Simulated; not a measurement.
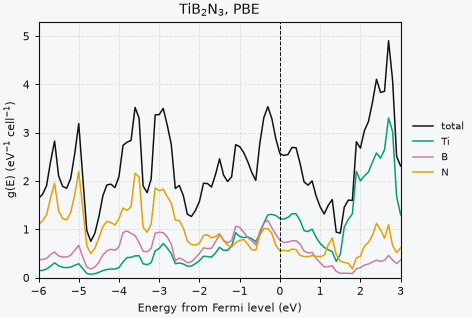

Density of states. Energies are counted from the Fermi level. The partial curves are projected on Löwdin-orthogonalised atomic shells.

System: TiB2N3, space group P4mm (No. 99), 6 atoms in the cell.

Computed with an electronic-structure code: DFT PBE, scalar-relativistic, plane waves, PAW, no spin polarisation, 12×12×8 k mesh.

> Metal or insulator, and how many states lie at the Fermi level?

It is a metal. The density of states at the Fermi level is about 2.8 per eV and cell (mean within 0.25 eV), or 0.46 per atom.

> Which states dominate at the Fermi level?

By projected weight, the states within 0.3 eV of the Fermi level are Ti (45 %), B (30 %) and N (25 %).

The structure is an invented one, so it need not be a known or stable phase. The electron count is odd and the run has no spin polarisation, so a magnetic state may lie lower.

The PBE single point behind this (6 atoms in its input) took 1.7 min (wall time) on one thread of Arm Neoverse V2, with a peak memory of 0.48 GiB. The host was shared with other jobs. The program was a development build.
